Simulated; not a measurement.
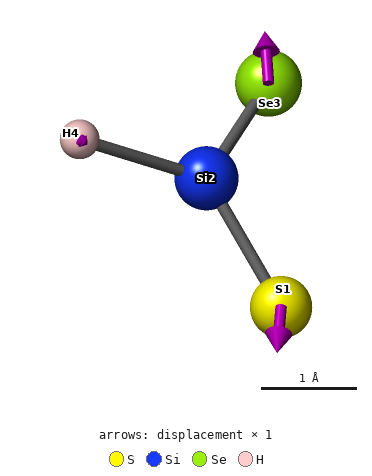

This is a relaxation of SiHSeS (charge −1). The starting structure is drawn; purple arrows show the displacements, at their true length. The two geometries are superimposed by the best rigid fit.

The picture is a ball-and-stick view, seen at a tilt.

Computed with RKS PBE-D4/def2-SVPD. Set-up: force threshold 0.03 eV/Å; at most 250 steps.

What did the optimiser do to the structure, and how much energy did it gain?

Answer. Over 5 geometry steps the energy falls by 293.0 kcal/mol. Largest force component: 35 eV/Å at the start, 0.026 eV/Å at the end. Se3 moves most after the best rigid fit: 0.62 Å. By element the largest moves are Se 0.62 Å, S 0.58 Å, H 0.11 Å, Si 0.01 Å. Some distances before and after: S1–Se3 2.667 → 3.854 Å, Si2–Se3 1.616 → 2.166 Å, S1–Si2 1.575 → 2.030 Å, Si2–H4 1.620 → 1.519 Å. Bond angles that change, for instance: S1–Si2–Se3 113.4° → 133.5°, S1–Si2–H4 125.5° → 113.7°, Se3–Si2–H4 121.2° → 112.9°. The run took 9 s on 2 threads of Arm Neoverse V2, with other jobs on the host.
